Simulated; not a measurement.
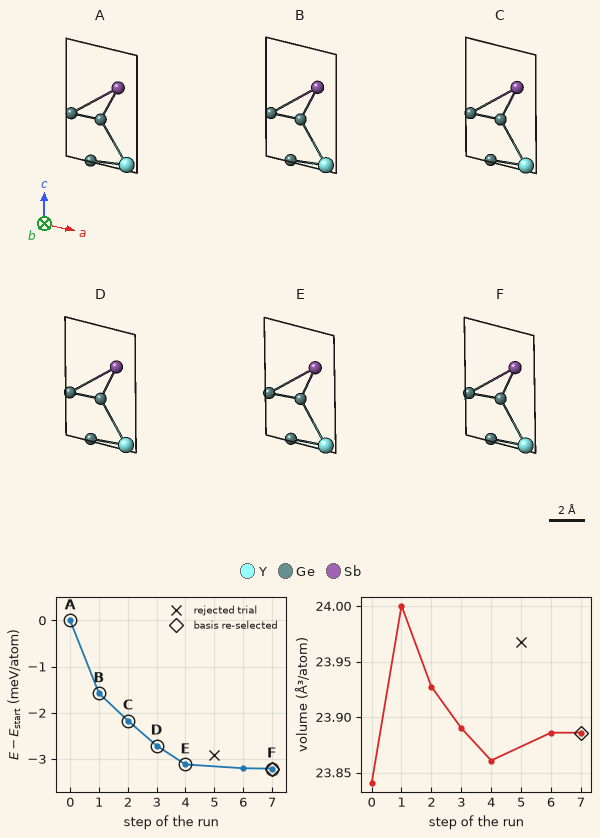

Frames of a relaxation of crystalline YGe3Sb (built on the cubic perovskite type), marked on the history of the run. Style: ball-and-stick. Shown: the cell of the calculation, along the b axis.

Case: the structure that the rattled cubic perovskite type (Pm-3m, No. 221) fell into.

Computed with an electronic-structure code, DFT PBE, scalar-relativistic, plane waves, PAW.

Input file:
```yaml
crystal:
  lattice:
    - [4.2169053525, 0.0, 0.0]
    - [0.0, 4.2822194463, 0.0]
    - [-1.600122805, 0.0, 6.6011227185]
  atoms:
    - { symbol: "Y", position: [0.8553081482, 0.0, 0.0481110649] }
    - { symbol: Ge, position: [0.3470104958, 0.5, 0.0107460165] }
    - { symbol: Ge, position: [0.0741425327, 0.5, 0.3739390855] }
    - { symbol: Ge, position: [0.4883013103, 0.0, 0.3807424613] }
    - { symbol: Sb, position: [0.735237513, 0.5, 0.6864613716] }
basis:
  ecutwfc: 420
kpoints:
  mp_grid: { grid: [10, 10, 6] }
hamiltonian:
  xc: pbe
scf:
  occupations: { method: gaussian, width: 0.1 }
output:
  forces: true
  stress: true
  eigenvalues: true
relax:
  adjacent_minimum: "off"
  f_tol: 0.01
  max_steps: 80
  cell: { stress_tol: 0.05 }
```

Command:
```bash
dft run input.yaml --threads 1 --pin off --max-ram 2560MiB --backend cpu --events-out ev --progress --plain --runs-dir out
```

**What happens along the run?**

The largest move relative to the cell is that of Ge3, 0.095 Å along [−2 0 −1]. By element the largest moves are Ge 0.095 Å, Sb 0.050 Å, Y 0.042 Å. The drawn cell changes as follows: a 4.217 → 4.153 Å (−1.5 %), b 4.282 → 4.395 Å (+2.6 %), c unchanged at 6.792 Å, β 103.6° → 105.6°; the volume changes by +0.2 %. Some distances before and after: Ge3–Ge4 2.757 → 2.873 Å, Y1–Ge4 3.024 → 3.069 Å, Ge3–Sb5 2.824 → 2.868 Å, Ge3–Sb5 (another image) 3.081 → 3.038 Å. Among the angles between lasting bonds that change: Sb5–Ge4–Sb5 91.3° → 96.0°, Y1–Ge2–Y1 170.6° → 174.6°, Y1–Ge3–Y1 88.8° → 92.3°. The space group stays Pm (No. 6). Over 5 accepted moves (7 points after the start) the energy falls by 3.2 meV per atom. Largest force component: 0.098 eV/Å at the start, 0.0069 eV/Å at the end. Pressure: 0.30 GPa at the start and −0.03 GPa at the end. The line search rejected the trial step at point 5 of the run, counted from 0. The SCF was repeated once at an unchanged geometry on a basis and grid sized afresh for the cell, which shifted the energy by less than 0.05 meV per atom at most. Energy changes below include the shifts from bases selected anew. From step 0 to 1: Ge2 moves most (0.04 Å), volume +0.7 %, energy −1.6 meV per atom. From step 1 to 2: Y and Ge atoms move most (0.02 Å), volume −0.3 %, energy −0.6 meV per atom. From step 2 to 3: Ge3 moves most (0.02 Å), volume −0.2 %, energy −0.5 meV per atom. From step 3 to 4: Ge3 moves most (0.03 Å), volume −0.1 %, energy −0.4 meV per atom. From step 4 to 7: volume +0.1 %, energy −0.1 meV per atom.

Cost: the PBE cell relaxation behind this (5 atoms in its input) needed 11 min on one thread of Arm Neoverse V2, with a peak memory of 0.89 GiB. The host was shared with other jobs. The program was a development build.
